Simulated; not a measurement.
# Charge states of Sc_C in C

Sc on a C site (Sc_C) in C (Fd3̄m), in a supercell of 128 atoms. The energies are PBEsol results of an electronic-structure code. Formation energies are given with chemical potentials of the pure elements. The solid line is the lowest formation energy, dotted lines continue each charge state, and the slope is the charge.

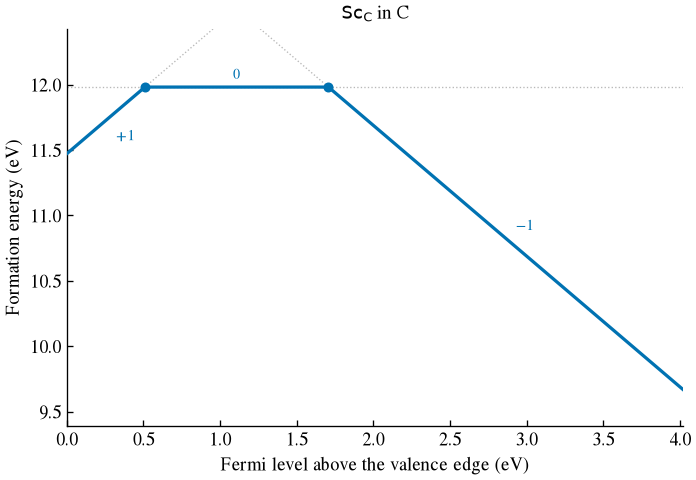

From the valence edge to the conduction edge the lowest charge state goes +1 → 0 → −1. The transition levels are ε(+1/0) = 0.51 eV and ε(0/−1) = 1.71 eV above the valence edge.

Charge states from +1 to −1 were run. Charged states carry corrections for the periodic images and the potential's zero, of up to 0.55 eV. The gap of 4.02 eV is that of PBEsol, which is as a rule too small; with a hybrid functional levels can move by an eV or more too. The chemical potential of Sc is that of the pure element; where a compound with the host's elements holds it more firmly, the true limit is lower, which raises all these energies alike and leaves the levels alone.

Unless a measurement is named, the values are calculated.

Measured cost of this study's runs, whether or not they are used above, all on 4 threads of Arm Neoverse V2, shared host:

| run | level | formula | atoms | charge | k-mesh | cutoff | runs | wall time |
| --- | --- | --- | --- | --- | --- | --- | --- | --- |
| relaxation of atoms | PBEsol | ScC127 | 128 | -1 | 1×1×1 | 420 eV | 1 | 2.9 min |
| relaxation of atoms | PBEsol, spin-polarised | ScC127 | 128 | -1 | 1×1×1 | 420 eV | 1 | 6.8 min |
| relaxation of atoms | PBEsol, spin-polarised | ScC127 | 128 | 0 | 1×1×1 | 420 eV | 1 | 8.2 min |
| relaxation of atoms | PBEsol | ScC127 | 128 | +1 | 1×1×1 | 420 eV | 1 | 5.1 min |
| relaxation of atoms | PBEsol, spin-polarised | ScC127 | 128 | +1 | 1×1×1 | 420 eV | 1 | 7.2 min |
| relaxation of atoms and bands | PBEsol | C | 2 | 0 | 4×4×4 | 420 eV | 1 | 0.51 s |
| SCF, from a saved state | PBEsol | ScC127 | 128 | -1 | 2×2×2 | 420 eV | 1 | 2.1 min |
| SCF, from a saved state | PBEsol, spin-polarised | ScC127 | 128 | 0 | 2×2×2 | 420 eV | 4 | 3 to 4.4 min each |
| SCF and fields at the nuclei, from a saved state | PBEsol, spin-polarised | ScC127 | 128 | -1 | 2×2×2 | 420 eV | 1 | 4.4 min |
| SCF and fields at the nuclei, from a saved state | PBEsol, spin-polarised | ScC127 | 128 | 0 | 2×2×2 | 420 eV | 1 | 3.9 min |
| SCF, from a saved state | PBEsol | ScC127 | 128 | +1 | 2×2×2 | 420 eV | 1 | 73 s |
| SCF and fields at the nuclei, from a saved state | PBEsol, spin-polarised | ScC127 | 128 | +1 | 2×2×2 | 420 eV | 1 | 3.9 min |
| SCF and bands | PBEsol | C | 2 | 0 | 8×8×8 | 420 eV | 1 | 0.48 s |
| place-levels (post-processing) | PBEsol | ScC127 | 128 | 0 | – | – | 1 | 0.77 s |

Each time is that of one step. Some steps read the files of earlier runs, which need not all be listed here.
